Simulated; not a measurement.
# C4H12Si: molecular dynamics, part 2 of 2

The plan is to follow the molecule's vibrations and see whether its bonds hold. The start is relaxed first. Runs: 250 steps of 1 fs under a Langevin thermostat at 1000 K; 40 steps of 4 fs under a Nosé-Hoover thermostat at 1500 K. SMILES of the start: C[Si](C)(C)C.

RKS PBE0-D4/STO-3G.

### Step 7. Frames from the trajectory

Positions (Å) and forces (eV/Å):

```xyz
17
time_fs=42.0 T=597 dE=1.2347
Si   -0.065    0.137    0.065    0.994   -2.443   -1.304
C    -0.078   -0.109    1.907   -0.320    0.590    0.399
H    -1.117   -0.167    2.236   -0.083   -0.579    0.223
H     0.556   -0.816    2.447   -0.279   -0.770   -0.772
H     0.255    0.816    2.331    0.286    1.287    0.309
C     1.651    0.196   -0.618    0.079    0.106    0.731
H     1.986   -0.839   -0.522    0.505    0.076   -0.292
H     1.669    0.502   -1.658    0.034   -0.041   -0.318
H     2.317    0.833   -0.051    0.446    0.259    0.133
C    -1.141    1.538   -0.404    2.014    0.441    1.456
H    -1.855    1.590    0.336   -1.575    0.919    3.247
H    -0.660    2.512   -0.498   -0.258   -0.128   -0.639
H    -1.812    1.225   -1.111   -1.063   -0.346   -3.935
C    -0.677   -1.372   -0.934   -2.303    0.463   -1.065
H    -1.784   -1.219   -1.069    0.821   -0.356    0.329
H    -0.336   -1.357   -2.023    0.207   -0.208    1.857
H    -0.591   -2.385   -0.482    0.492    0.729   -0.359
17
time_fs=83.0 T=640 dE=1.0070
Si   -0.303    0.270    0.061    0.068   -2.371    3.069
C    -0.212   -0.013    1.966    2.129    0.482   -1.950
H    -1.123   -0.061    2.523   -0.723   -0.233    0.527
H     0.451   -0.871    2.105   -0.754   -0.717    0.222
H     0.456    0.769    2.349   -0.719    0.527    0.204
C     1.462    0.463   -0.333    0.798   -0.233   -3.296
H     1.935   -0.520   -0.398   -0.004   -0.146    0.426
H     1.547    0.824   -1.398    0.171    0.099    1.250
H     2.063    1.075    0.309    0.255    0.681    0.512
C    -1.348    1.695   -0.277   -3.217    0.098    1.341
H    -1.782    2.170    0.624    0.660   -0.542    0.036
H    -0.835    2.482   -0.742    0.683    1.365   -1.685
H    -2.271    1.361   -0.787    0.724    0.528   -0.631
C    -0.826   -1.354   -0.745    2.284   -0.418    0.149
H    -1.854   -1.536   -0.734   -2.573    0.029    0.212
H    -0.561   -1.361   -1.845    0.346   -0.568    1.543
H    -0.408   -2.209   -0.092   -0.128    1.417   -1.930
17
time_fs=125.0 T=768 dE=1.1487
Si   -0.307    0.121    0.133   -1.210    0.918    0.459
C    -0.582   -0.169    1.985    0.335    1.093   -1.394
H    -1.427   -0.790    1.966   -1.229   -2.011    0.518
H     0.281   -0.620    2.405    0.742   -0.963    1.016
H    -0.926    0.652    2.622    0.673    0.593   -0.530
C     1.387    0.766   -0.320    1.217    1.383   -0.741
H     2.279    0.122   -0.272   -0.462   -0.212    0.722
H     1.372    1.011   -1.395   -0.326    0.127    0.087
H     1.650    1.758    0.177   -0.566   -1.615   -0.363
C    -1.482    1.562   -0.133    1.183    1.951   -2.443
H    -1.895    1.909    0.811   -1.049   -0.508    0.049
H    -0.817    2.467   -0.383   -1.216   -1.480   -0.246
H    -2.232    1.412   -0.999    1.126    0.491    2.029
C    -0.945   -1.372   -0.883   -1.799    2.051    2.600
H    -1.819   -1.756   -0.289    0.592    0.429   -1.009
H    -1.239   -1.141   -1.904    0.165   -0.101   -0.138
H    -0.217   -2.105   -0.784    1.826   -2.148   -0.616
17
time_fs=167.0 T=768 dE=1.6598
Si   -0.424    0.191    0.221    0.175   -1.745   -2.928
C    -0.627   -0.399    1.960    1.205   -0.802    1.636
H    -1.305   -1.296    1.994    1.397    0.343   -0.130
H     0.433   -0.575    2.462   -3.052    0.158   -0.956
H    -1.227    0.317    2.537    0.660    0.385    0.232
C     1.292    0.597   -0.418    3.067    1.370   -0.747
H     2.214    0.545    0.234   -1.507   -0.229    0.034
H     1.635    0.005   -1.314   -1.051    0.229    0.925
H     1.359    1.654   -0.792   -0.479   -0.803    0.368
C    -1.549    1.667   -0.185    2.032    1.609    0.857
H    -2.417    1.674    0.592    1.117    0.250   -2.596
H    -0.851    2.594    0.068   -2.062   -1.970   -0.586
H    -1.683    1.704   -1.342   -0.865    0.004    2.668
C    -0.864   -1.297   -0.983    3.037    0.358    2.349
H    -1.707   -1.724   -0.525   -1.954   -1.182    0.165
H    -1.078   -0.888   -1.933   -0.555    0.325   -1.601
H    -0.071   -2.119   -1.085   -1.165    1.700    0.309
17
time_fs=208.0 T=760 dE=1.9160
Si   -0.448    0.179    0.100    0.631    0.003    0.425
C    -0.313   -0.437    1.885   -3.091    1.252    1.739
H    -0.946   -1.356    2.144    1.115    1.296   -0.784
H     0.738   -0.676    2.025    0.251    0.070    0.835
H    -0.741    0.402    2.630    1.879   -2.235   -1.843
C     1.296    0.852   -0.254    1.093   -2.647   -0.260
H     1.612    1.496    0.527    0.437    0.454    1.761
H     2.107    0.059   -0.410   -1.574    0.720    0.990
H     1.522    1.454   -1.083   -0.859    1.271   -2.282
C    -1.791    1.654    0.032   -0.203   -1.849    2.320
H    -2.757    1.124    0.386    1.521    1.474   -0.753
H    -1.641    2.636    0.643    0.155   -2.475   -1.023
H    -1.885    1.922   -0.996   -0.517    0.491   -1.258
C    -0.820   -1.446   -0.947   -2.898    7.263   -1.652
H    -1.804   -1.677   -0.560   -0.519   -0.829   -0.341
H    -0.939   -0.978   -2.005    0.081   -1.765    1.810
H    -0.197   -2.256   -0.956    2.499   -2.494    0.316
17
time_fs=250.0 T=763 dE=1.2430
Si   -0.204    0.165    0.125   -4.115    0.686   -0.776
C    -0.235   -0.396    1.897    1.841   -2.581   -0.337
H    -1.054   -1.099    2.068   -0.393    0.234   -0.095
H     0.690   -1.032    2.160   -1.383    1.806   -0.013
H    -0.402    0.482    2.508    0.450    0.121    0.722
C     1.293    1.110   -0.341    1.643    0.386   -0.516
H     1.155    2.114    0.080    0.284   -0.006   -0.218
H     2.235    0.713    0.057   -0.262   -0.062    0.382
H     1.517    1.204   -1.420   -0.739    0.053    0.354
C    -1.708    1.446    0.070    2.423   -0.771   -4.057
H    -2.624    0.925    0.013   -1.567   -1.124    0.923
H    -1.757    2.245    0.761    0.084    0.968    1.276
H    -1.734    1.901   -0.981    0.650   -0.225    1.642
C    -0.897   -1.052   -1.206    3.252   -2.685    2.349
H    -1.849   -1.538   -0.876    1.190    0.001   -0.252
H    -1.115   -0.441   -2.002   -0.959    1.970   -2.711
H    -0.066   -1.782   -1.620   -2.399    1.230    1.328
```

Reading of run 1. Against a set 1000 K the second half averages 789 K with a spread of 129 K; 97 meV/atom has gone into potential energy, and a thermostat that acts over some 100 fs has not made it up in 250 fs. No bond forms or breaks.

### Step 8. Run 2

40 steps of 4 fs under a Nosé-Hoover thermostat at 1500 K, from the relaxed start.

File input.yaml:

```yaml
crystal:
  periodic: [false, false, false]
  atoms:
    - { symbol: Si, position_ang: [0.000594, 0.000104, 0.00052] }
    - { symbol: C, position_ang: [0.020943, -0.120168, 1.866385] }
    - { symbol: H, position_ang: [-0.993639, -0.177639, 2.271496] }
    - { symbol: H, position_ang: [0.561852, -1.010315, 2.200813] }
    - { symbol: H, position_ang: [0.507636, 0.750917, 2.314814] }
    - { symbol: C, position_ang: [1.755545, 0.100168, -0.637001] }
    - { symbol: H, position_ang: [2.333644, -0.782423, -0.347928] }
    - { symbol: H, position_ang: [1.777995, 0.167681, -1.728643] }
    - { symbol: H, position_ang: [2.272301, 0.978958, -0.240256] }
    - { symbol: C, position_ang: [-0.938442, 1.532584, -0.515193] }
    - { symbol: H, position_ang: [-1.97217, 1.503531, -0.158281] }
    - { symbol: H, position_ang: [-0.474052, 2.437044, -0.111382] }
    - { symbol: H, position_ang: [-0.96689, 1.632912, -1.604213] }
    - { symbol: C, position_ang: [-0.836157, -1.512522, -0.712261] }
    - { symbol: H, position_ang: [-1.866229, -1.602299, -0.354032] }
    - { symbol: H, position_ang: [-0.868195, -1.470432, -1.805231] }
    - { symbol: H, position_ang: [-0.306936, -2.4282, -0.431508] }
basis:
  gaussian: { orbitals: STO-3G }
hamiltonian:
  xc: pbe0
  dispersion: d4
md:
  timestep: 4.0
  n_steps: 40
  ensemble: nvt_nose_hoover
  temperature: 1500.0
  initial_velocities: maxwell_boltzmann
  seed: 304035
  nose_hoover: { tau: 20.0, chain_length: 1 }
```

Launch:

```sh
> dft run input.yaml --threads 1 --pin off --max-ram 2048MiB --backend cpu --events-out ev --progress --plain --runs-dir out
```

Output, cut to the lines that bear on the results:

```text
Warning: RAYON_NUM_THREADS=1 ignored (pool sized by the plan → 1); use --threads N
[...]
Functional definition: PBE0
[...]
591 factors; integrals over basis functions are off by at most 1.6e-5 eV
[...]
mean field -12073.09526433 eV, -443.6780675261 hartree, gradient 5.8e-5 eV, S^2 0.000000; 0 other end points of the search recorded, 0 dependent functions left out
[...]
reference -12073.09528630 eV, -443.6780683335 hartree; 25, 25 occupied and 16, 16 virtual orbitals, 591 factors
md step     0: t =     0.00 fs  T =  1500.0 K  F+E_penalty+E_count = -12073.39986968 eV  E_kin = 2.908350 eV  conserved = -12070.49151970 eV  (18 SCF iters)
[...]
md step    10: t =    40.00 fs  T =     0.0 K  F+E_penalty+E_count = -11995.34242138 eV  E_kin = 0.000000 eV  conserved = 390281775.66355896 eV  (200 SCF iters, 37 dispersion substeps)
[...]
Atom 7 at    77.785613    -2.269463   -64.123429 Å, force    -0.000037     0.000002     0.000029 eV/Å
Atom 8 at     6.857373     6.338824    -1.661187 Å, force    -0.013642    -0.007782     0.024066 eV/Å
Atom 9 at    -1.083806     1.457253    -0.567606 Å, force     8.117293     1.098991     0.643175 eV/Å
Atom 10 at    -2.030373     1.219470    -0.609483 Å, force    -7.832785    -1.665996    -0.448687 eV/Å
Atom 11 at    -2.752317     5.289748     2.217438 Å, force    -0.015310    -0.029312     0.003820 eV/Å
Atom 12 at   -78.591413     5.430166    54.665252 Å, force     0.000037    -0.000001    -0.000028 eV/Å
Atom 13 at    -1.096264    -1.374351    -0.744611 Å, force    -8.532177    11.887936    13.647414 eV/Å
Atom 14 at    -2.867395    -1.166315    -0.596252 Å, force     6.224482    -0.642226    -0.734627 eV/Å
Atom 15 at    -0.948296    -1.905822    -1.429340 Å, force     2.758940   -10.485818   -13.089752 eV/Å
Atom 16 at  5040.742413  1975.807425  -766.347245 Å, force     0.000000    -0.000000     0.000001 eV/Å
Dipole moment:    -0.230078    -0.238913     0.264007 e Å
```

Run time: 3.1 min. Hardware: 1 thread of Intel Xeon 6975P-C (Granite Rapids), shared host; peak memory 0.15 GiB.

### Step 9. What the atoms did

The trajectory, every 2 steps (energies from step 0):

| time (fs) | T (K) | potential energy change (meV/atom) | conserved energy change (meV/atom) |
| --- | --- | --- | --- |
| 0.0 | 1500 | 0.0 | 0.00 |
| 8.0 | 54152 | 4258.6 | 22293.91 |
| 16.0 | 197 | 4996.1 | 47669.61 |
| 24.0 | 96 | 4643.5 | 47699.27 |
| 32.0 | 0 | 61582.3 | 11480557324.98 |
| 40.0 | 0 | 4591.6 | 22958461538.53 |
| 48.0 | 0 | 4423.7 | 22958461677.33 |
| 56.0 | 0 | 4745.2 | 22958462394.46 |
| 64.0 | 0 | 3778.9 | 22958462151.71 |
| 72.0 | 0 | 4431.5 | 22958464034.90 |
| 80.0 | 0 | 4642.1 | 22958464924.22 |
| 88.0 | 0 | 3769.8 | 22958464764.02 |
| 96.0 | 0 | 3685.6 | 22958465574.44 |
| 104.0 | 0 | 3181.2 | 22958466679.90 |
| 112.0 | 0 | 4102.0 | 22965853605.95 |
| 120.0 | 0 | 3800.5 | 22965853552.71 |
| 128.0 | 0 | 3797.5 | 22965853812.17 |
| 136.0 | 0 | 4429.3 | 22965855726.60 |
| 144.0 | 0 | 4090.4 | 22965855925.96 |
| 152.0 | 0 | 4259.2 | 22965856827.12 |
| 160.0 | 0 | 4014.3 | 22965857266.13 |

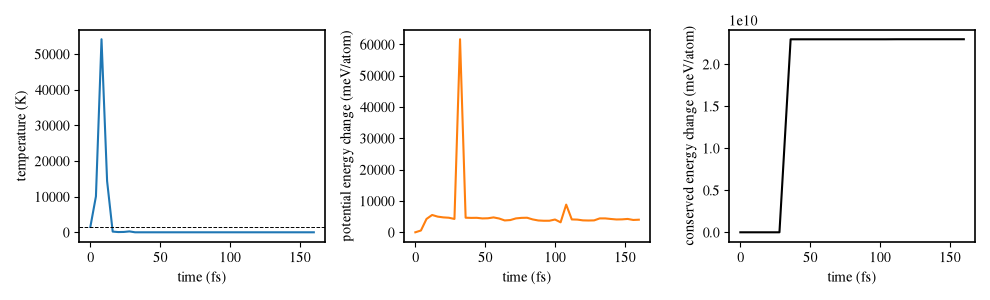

Traces against time; each panel has its own scale. The dashed line is the set temperature.

Bonds that form or break, judged by distance (formed within 1.15 times the sum of covalent radii and held on average over 12 fs, broken when stretched by half; pairs already stretched at the start don't count as bonds):

| time (fs) | bond | event |
| --- | --- | --- |
| 8.0 | C2–H4 | breaks |
| 8.0 | C6–H8 | breaks |
| 8.0 | C10–H11 | breaks |
| 8.0 | C14–H16 | breaks |
| 12.0 | C2–H3 | breaks |
| 12.0 | C2–H5 | breaks |
| 12.0 | C6–H7 | breaks |
| 12.0 | C6–H9 | breaks |
| 12.0 | C10–H12 | breaks |
| 12.0 | C10–H13 | breaks |
| 12.0 | C14–H17 | breaks |
| 20.0 | C14–H16 | forms |
| 48.0 | C10–H11 | forms |
| 80.0 | C14–H16 | breaks |

9 more events follow.

Reading of run 2. The temperature runs away to 54152 K: the integration has become unstable, and nothing after that is physical.

### Step 10. Outcome

What follows sums up all 2 parts.

| quantity | value |
| --- | --- |
| relaxation of the start | 11 moves, 0.246 eV lower |
| run 1: length | 250 steps of 1 fs |
| run 1: temperature, first and last step | 941 and 763 K |
| run 1: temperature, second half | mean 789 K, from 499 to 1139 K |
| run 1: potential energy, second half | +97 meV/atom from this run's first step |
| run 1: bonds formed or broken | 0 |
| run 2: length | 40 steps of 4 fs |
| run 2: temperature, first and last step | 1500 and 0 K |
| run 2: temperature, second half | mean 0 K, from 0 to 0 K |
| run 2: potential energy, second half | +4238 meV/atom from this run's first step |
| run 2: largest change of the conserved energy | 22965857266.13 meV/atom |
| run 2: bonds formed or broken | 23 |

Mean temperatures of the second halves: 789 K, none that means anything (unstable run). Bonds changed in run 2 (an artefact of the unstable or too long step). 160 fs on 17 atoms is far too short and small for converged averages. The nuclei move classically, without zero-point motion, which matters most for hydrogen. The basis is very small, so the numbers are rough.
